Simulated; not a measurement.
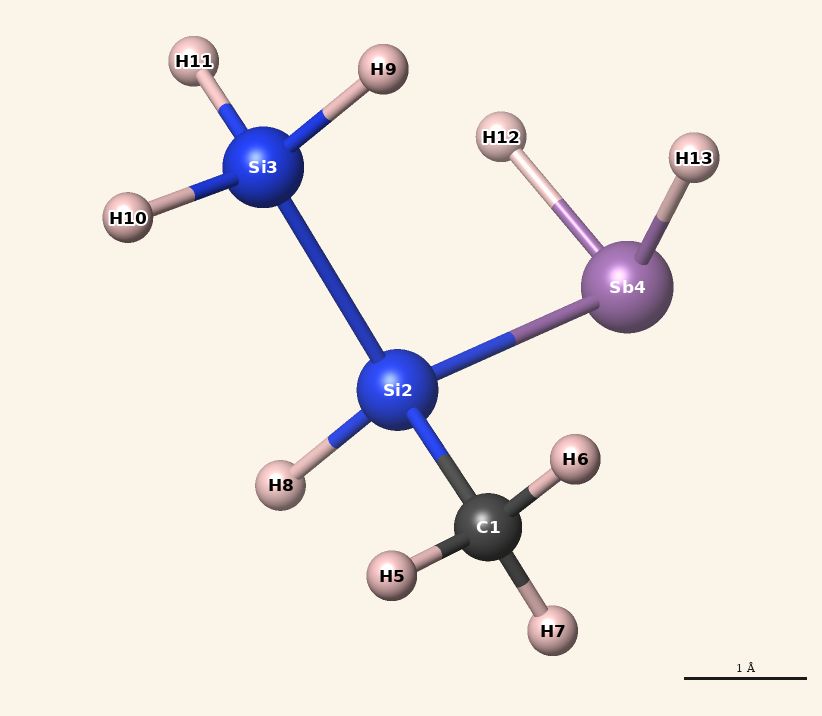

The view is orthographic, and the bar gives the scale. Computed geometry: PBE-D4/def2-SVP optimisation. No frequency run is at hand to confirm it as a minimum.

Give an XYZ file in the frame of the picture: x to the right, y up, z towards the viewer, origin at the mean of the atomic positions.

```xyz
13
CH9SbSi2
C    0.55  -1.71   0.90
Si  -0.20  -0.57  -0.43
Si  -1.30   1.26   0.52
Sb   1.70   0.28  -2.02
H   -0.24  -2.11   1.56
H    1.27  -1.15   1.53
H    1.08  -2.56   0.44
H   -1.16  -1.36  -1.29
H   -0.31   2.07   1.32
H   -2.42   0.85   1.45
H   -1.88   2.14  -0.56
H    0.66   1.52  -2.64
H    2.25   1.34  -0.77
```

A run of the calculation behind this (13 atoms in its input) took 14 s (wall time) on 4 threads of Arm Neoverse N1. The host was shared, and the program was a development build.
